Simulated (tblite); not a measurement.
## Run report: Si$_{4}$NH$_{9}$Cl$_{2}$O, geometry relaxation (part 1 of 2)

- system: Si$_{4}$NH$_{9}$Cl$_{2}$O
- method: GFN2-xTB geometry optimisation, gas phase (tblite 0.8.0)

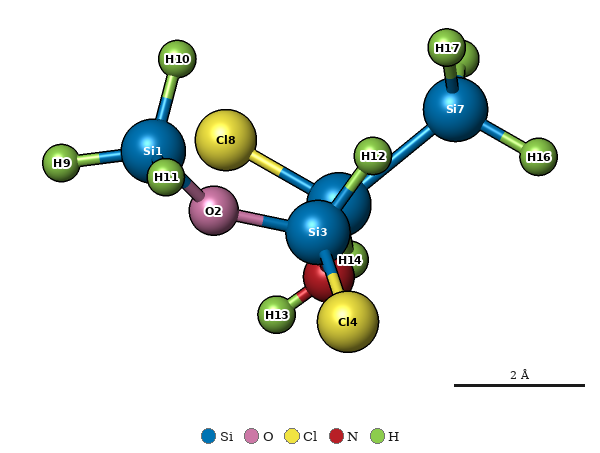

*The input geometry (ball-and-stick view, seen at a tilt; atoms are numbered from 1 in the order of the input).*

## Input
```
{"job": {"xc": "GFN2-xTB", "basis": "xTB", "kind": "relax"}, "charge": 0, "multiplicity": 1}
Si    -3.194600     0.579000     0.043900
O     -1.862400    -0.234700    -0.459300
Si    -0.626000    -1.106600     0.223700
Cl    -1.372800    -2.957500     0.591300
N      0.573500    -1.224300    -0.931100
Si     1.627400     0.094100    -0.977900
Si     2.889200     0.598900     0.919500
Cl     0.713200     1.774900    -1.707800
H     -3.904500     1.132600    -1.133200
H     -2.796300     1.683900     0.950300
H     -4.107500    -0.336200     0.780200
H     -0.152600    -0.520300     1.487100
H      0.127000    -1.331900    -1.834600
H      2.599400    -0.267500    -2.043900
H      3.880900     1.674400     0.643400
H      3.607400    -0.612000     1.419100
H      1.991800     1.065100     2.019400
```

The first line tells a small driver script what to run in tblite; the rest is the geometry in Å.

Hardware: 1 CPU thread, shared host.

Command:
```bash
OMP_NUM_THREADS=1 python <driver script> task.json out
```

## Output
```
step      E/eV     max force
  0    -757.21145    3.017
  1    -757.40654    0.998
  2    -757.47264    0.795
  3    -757.52046    0.782
  4    -757.56550    0.554
  5    -757.60252    0.429
  6    -757.62979    0.317
  7    -757.64436    0.263
  8    -757.65554    0.256
  9    -757.66517    0.221
 10    -757.67453    0.238
 11    -757.68582    0.267
 12    -757.69810    0.289
 13    -757.70985    0.340
 14    -757.71975    0.290
 15    -757.72845    0.211
 16    -757.73635    0.261
 17    -757.74229    0.202
 18    -757.74632    0.173
 19    -757.75032    0.174
 20    -757.75477    0.177
 21    -757.75733    0.254
 22    -757.75973    0.154
 23    -757.76107    0.094
 24    -757.76281    0.092
 25    -757.76451    0.144
 26    -757.76710    0.162
 27    -757.76908    0.103
 28    -757.77041    0.064
 29    -757.77119    0.068
 30    -757.77192    0.071
 31    -757.77268    0.066
 32    -757.77350    0.070
 33    -757.77431    0.075
 34    -757.77508    0.076
 35    -757.77572    0.066
 36    -757.77623    0.061
 37    -757.77674    0.062
 38    -757.77741    0.076
 39    -757.77829    0.078
 40    -757.77928    0.094
 41    -757.78028    0.102
 42    -757.78140    0.102
 43    -757.78279    0.106
 44    -757.78438    0.110
 45    -757.78574    0.075
 46    -757.78669    0.067
 47    -757.78740    0.078
 48    -757.78837    0.089
 49    -757.79014    0.110
 50    -757.79265    0.111
 51    -757.79517    0.105
 52    -757.79685    0.093
 53    -757.79791    0.086
 54    -757.79921    0.141
 55    -757.80080    0.137
 56    -757.80628    0.160
 57    -757.80832    0.140
 58    -757.81152    0.143
 59    -757.81333    0.119
 60    -757.81506    0.147
 61    -757.81694    0.133
 62    -757.81917    0.103
 63    -757.82053    0.105
 64    -757.82187    0.079
 65    -757.82303    0.087
 66    -757.82492    0.114
 67    -757.82646    0.117
 68    -757.82799    0.064
 69    -757.82877    0.061
 70    -757.82925    0.042
 71    -757.82965    0.048
 72    -757.83047    0.044
 73    -757.83110    0.042
 74    -757.83147    0.040
 75    -757.83179    0.039
 76    -757.83179    0.039
 77    -757.83193    0.028
 78    -757.83246    0.046
 79    -757.83267    0.047
 80    -757.83307    0.035
 81    -757.83333    0.039
 82    -757.83373    0.058
 83    -757.83424    0.075
 84    -757.83494    0.078
 85    -757.83573    0.069
 86    -757.83649    0.074
 87    -757.83711    0.074
 88    -757.83763    0.069
 89    -757.83811    0.057
 90    -757.83859    0.057
 91    -757.83919    0.070
 92    -757.83996    0.093
 93    -757.84080    0.099
 94    -757.84155    0.069
 95    -757.84213    0.064
 96    -757.84263    0.064
 97    -757.84315    0.054
 98    -757.84373    0.060
 99    -757.84435    0.061
100    -757.84504    0.086
101    -757.84573    0.091
102    -757.84635    0.067
103    -757.84685    0.047
104    -757.84724    0.051
105    -757.84756    0.049
106    -757.84787    0.054
107    -757.84823    0.061
108    -757.84865    0.059
109    -757.84902    0.072
110    -757.84928    0.047
111    -757.84945    0.023
112    -757.84955    0.024
113    -757.84964    0.037
114    -757.84979    0.041
115    -757.84995    0.033
116    -757.85012    0.031
117    -757.85027    0.027
118    -757.85040    0.031
119    -757.85049    0.019
120    -757.85055    0.020
121    -757.85062    0.024
122    -757.85073    0.042
123    -757.85090    0.054
124    -757.85110    0.049
125    -757.85126    0.029
126    -757.85137    0.031
127    -757.85149    0.033
128    -757.85170    0.055
129    -757.85207    0.075
130    -757.85254    0.074
131    -757.85286    0.047
132    -757.85299    0.021
133    -757.85307    0.026
134    -757.85318    0.034
135    -757.85337    0.039
136    -757.85356    0.037
137    -757.85367    0.018
138    -757.85372    0.014
139    -757.85376    0.016
140    -757.85382    0.026
141    -757.85393    0.037
142    -757.85409    0.038
143    -757.85424    0.031
144    -757.85434    0.020
145    -757.85439    0.017
146    -757.85444    0.022
147    -757.85453    0.031
148    -757.85466    0.038
149    -757.85482    0.030
150    -757.85493    0.021
151    -757.85498    0.016
152    -757.85501    0.015
153    -757.85506    0.019
154    -757.85514    0.029
155    -757.85525    0.036
156    -757.85537    0.030
157    -757.85546    0.024
158    -757.85553    0.027
159    -757.85562    0.026
160    -757.85575    0.036
161    -757.85591    0.037
162    -757.85605    0.028
163    -757.85616    0.029
164    -757.85630    0.032
165    -757.85653    0.060
166    -757.85693    0.087
167    -757.85745    0.085
168    -757.85788    0.048
169    -757.85820    0.048
170    -757.85850    0.082
171    -757.85896    0.095
172    -757.86020    0.104
173    -757.86095    0.082
174    -757.86158    0.065
175    -757.86208    0.054
176    -757.86276    0.069
177    -757.86386    0.078
178    -757.86466    0.054
179    -757.86493    0.084
180    -757.86548    0.074
181    -757.86598    0.064
182    -757.86717    0.095
183    -757.86772    0.101
184    -757.86830    0.084
185    -757.86929    0.082
186    -757.87008    0.068
187    -757.87096    0.054
188    -757.87175    0.058
189    -757.87222    0.050
190    -757.87325    0.061
191    -757.87389    0.066
192    -757.87475    0.074
193    -757.87522    0.115
194    -757.87633    0.064
195    -757.87720    0.061
196    -757.87870    0.058
197    -757.87924    0.067
198    -757.88000    0.059
199    -757.88040    0.046
200    -757.88081    0.059
201    -757.88127    0.041
202    -757.88158    0.045
203    -757.88183    0.045
204    -757.88205    0.033
205    -757.88245    0.032
206    -757.88267    0.040
207    -757.88302    0.038
208    -757.88329    0.039
209    -757.88361    0.053
210    -757.88401    0.059
211    -757.88450    0.058
212    -757.88492    0.033
213    -757.88515    0.030
214    -757.88526    0.034
215    -757.88539    0.031
216    -757.88565    0.026
217    -757.88588    0.027
218    -757.88615    0.026
219    -757.88630    0.025
220    -757.88641    0.017
221    -757.88647    0.017
222    -757.88653    0.019
223    -757.88659    0.016
224    -757.88663    0.014
225    -757.88666    0.011
226    -757.88668    0.009
227    -757.88670    0.012
228    -757.88672    0.015
229    -757.88674    0.014
230    -757.88677    0.010
231    -757.88679    0.011
232    -757.88681    0.015
233    -757.88684    0.019
234    -757.88689    0.023
235    -757.88695    0.024
236    -757.88702    0.025
237    -757.88709    0.029
238    -757.88717    0.034
239    -757.88728    0.040
240    -757.88744    0.040
241    -757.88762    0.034
242    -757.88780    0.031
243    -757.88797    0.028
244    -757.88784    0.074
245    -757.88826    0.037
246    -757.88838    0.028
247    -757.88864    0.029
248    -757.88871    0.016
249    -757.88877    0.017
250    -757.88892    0.018
251    -757.88896    0.019
252    -757.88902    0.015
253    -757.88906    0.016
254    -757.88912    0.018
255    -757.88917    0.020
256    -757.88923    0.023
257    -757.88927    0.016
258    -757.88930    0.012
259    -757.88932    0.012
260    -757.88935    0.012
261    -757.88937    0.014
262    -757.88940    0.011
263    -757.88943    0.014
264    -757.88947    0.014
265    -757.88950    0.013
266    -757.88954    0.010
267    -757.88956    0.010
268    -757.88958    0.012
269    -757.88960    0.009
270    -757.88961    0.009
271    -757.88963    0.009
272    -757.88965    0.010
273    -757.88968    0.012
274    -757.88972    0.011
275    -757.88975    0.011
276    -757.88977    0.010
277    -757.88979    0.010
278    -757.88980    0.012
279    -757.88983    0.014
280    -757.88987    0.015
281    -757.88990    0.012
282    -757.88993    0.011
283    -757.88995    0.012
284    -757.88999    0.017
285    -757.89005    0.023
286    -757.89011    0.022
287    -757.89016    0.015
288    -757.89019    0.010
289    -757.89021    0.009
290    -757.89024    0.009
291    -757.89026    0.008
292    -757.89027    0.007
293    -757.89028    0.007
294    -757.89029    0.009
295    -757.89031    0.012
296    -757.89033    0.009
297    -757.89034    0.006
298    -757.89035    0.006
299    -757.89036    0.006
300    -757.89036    0.008
301    -757.89038    0.009
302    -757.89039    0.006
303    -757.89039    0.005
304    -757.89040    0.006
305    -757.89040    0.007
306    -757.89041    0.007
307    -757.89042    0.006
308    -757.89043    0.006
309    -757.89043    0.008
310    -757.89045    0.010
311    -757.89046    0.010
312    -757.89047    0.008
313    -757.89048    0.008
314    -757.89049    0.008
315    -757.89049    0.007
316    -757.89050    0.009
317    -757.89051    0.009
318    -757.89052    0.008
319    -757.89053    0.007
320    -757.89053    0.008
321    -757.89054    0.009
322    -757.89055    0.007
323    -757.89055    0.006
324    -757.89056    0.005
325    -757.89056    0.006
326    -757.89057    0.008
327    -757.89057    0.006
328    -757.89058    0.005
329    -757.89058    0.005
330    -757.89059    0.006
331    -757.89059    0.007
332    -757.89060    0.006
333    -757.89060    0.005
334    -757.89060    0.005
335    -757.89060    0.004
```

## Trajectory as extended XYZ (Å, eV, eV/Å), 12 frames, from step=0 to step=335
```
17
Properties=species:S:1:pos:R:3:forces:R:3 step=0 energy=-757.21145
Si   -3.1946    0.5790    0.0439   -0.5810   0.2640   0.2060
O    -1.8624   -0.2347   -0.4593    0.4240  -0.2560   0.7340
Si   -0.6260   -1.1066    0.2237   -2.6170  -0.1010   1.4980
Cl   -1.3728   -2.9575    0.5913    0.1910   0.3890  -0.0770
N     0.5735   -1.2243   -0.9311    0.0530  -0.5820  -1.1750
Si    1.6274    0.0941   -0.9779    2.2480   1.7020  -0.4180
Si    2.8892    0.5989    0.9195   -0.2660  -0.1710   0.2100
Cl    0.7132    1.7749   -1.7078    0.0390  -0.1810   0.1090
H    -3.9045    1.1326   -1.1332    0.4530  -0.2980   0.1500
H    -2.7963    1.6839    0.9503    0.0680  -0.3250  -0.2320
H    -4.1075   -0.3362    0.7802    0.3850   0.1560  -0.2250
H    -0.1526   -0.5203    1.4871   -0.1620  -0.1450  -0.3620
H     0.1270   -1.3319   -1.8346    0.2000  -0.4360  -0.1720
H     2.5994   -0.2675   -2.0439   -0.3260  -0.0610   0.0260
H     3.8809    1.6744    0.6434   -0.2910  -0.3490   0.0920
H     3.6074   -0.6120    1.4191   -0.1850   0.4540  -0.1500
H     1.9918    1.0651    2.0194    0.3670  -0.0620  -0.2140
17
Properties=species:S:1:pos:R:3:forces:R:3 step=30 energy=-757.77192
Si   -3.3257    0.6465    0.1213    0.0100  -0.0220   0.0180
O    -1.9873   -0.2470   -0.1374    0.0330   0.0190  -0.0010
Si   -0.7024   -1.1215    0.2823    0.0240   0.0270   0.0030
Cl   -1.2680   -3.0349    0.3822   -0.0260  -0.0290  -0.0110
N     0.5464   -1.0162   -0.8977   -0.0070   0.0640   0.0300
Si    1.7511    0.2218   -1.1107    0.0020  -0.0280   0.0090
Si    2.8551    0.5949    0.8813   -0.0200  -0.0060  -0.0400
Cl    0.8953    1.9367   -1.7689   -0.0650   0.0030  -0.0140
H    -3.7635    1.0302   -1.2174    0.0450  -0.0010   0.0300
H    -2.9131    1.7629    0.9726   -0.0280  -0.0010  -0.0470
H    -4.2849   -0.2187    0.8072   -0.0060   0.0150  -0.0050
H    -0.1875   -0.6464    1.5525   -0.0120  -0.0210   0.0200
H     0.4653   -1.6760   -1.6534    0.0010  -0.0310  -0.0520
H     2.5140   -0.2894   -2.2559   -0.0010  -0.0010   0.0100
H     3.8924    1.6160    0.7125    0.0340   0.0230   0.0020
H     3.5263   -0.6149    1.3607    0.0060  -0.0210   0.0230
H     1.9795    1.0681    1.9589    0.0100   0.0100   0.0240
17
Properties=species:S:1:pos:R:3:forces:R:3 step=60 energy=-757.81506
Si   -3.1895    0.6808    0.0761    0.0760   0.0110  -0.0080
O    -1.7550   -0.0601    0.3217   -0.0310  -0.0280  -0.0180
Si   -0.6621   -1.2418    0.3897   -0.0620   0.0260  -0.0250
Cl   -1.5745   -2.9913    0.0670    0.0100  -0.0460  -0.0080
N     0.5478   -1.0705   -0.8238   -0.0090   0.0190  -0.0270
Si    1.6064    0.2885   -1.0697   -0.0690   0.1140  -0.0610
Si    2.8236    0.6754    0.8467    0.0480   0.0160   0.0480
Cl    0.5135    1.8918   -1.6665    0.0180  -0.0500   0.0500
H    -3.3806    0.8581   -1.3642    0.0540  -0.0380   0.0480
H    -3.0147    1.9401    0.7919   -0.0190   0.0040   0.0050
H    -4.2342   -0.1695    0.6509    0.0550   0.0190  -0.0140
H    -0.0763   -1.1597    1.7164   -0.0070   0.0030  -0.0230
H     0.5634   -1.7709   -1.5478   -0.0520  -0.0030   0.0550
H     2.3649   -0.1085   -2.2617   -0.0090  -0.0340  -0.0130
H     3.9621    1.5534    0.5491    0.0070  -0.0090   0.0110
H     3.3748   -0.5941    1.3331    0.0300   0.0070   0.0370
H     2.1234    1.2903    1.9812   -0.0390  -0.0110  -0.0550
```

Timing: the GFN2-xTB geometry optimisation behind this (17 atoms in its input) needed 4.4 s (wall time) on one thread of Arm Neoverse V1. The machine was shared with other jobs.
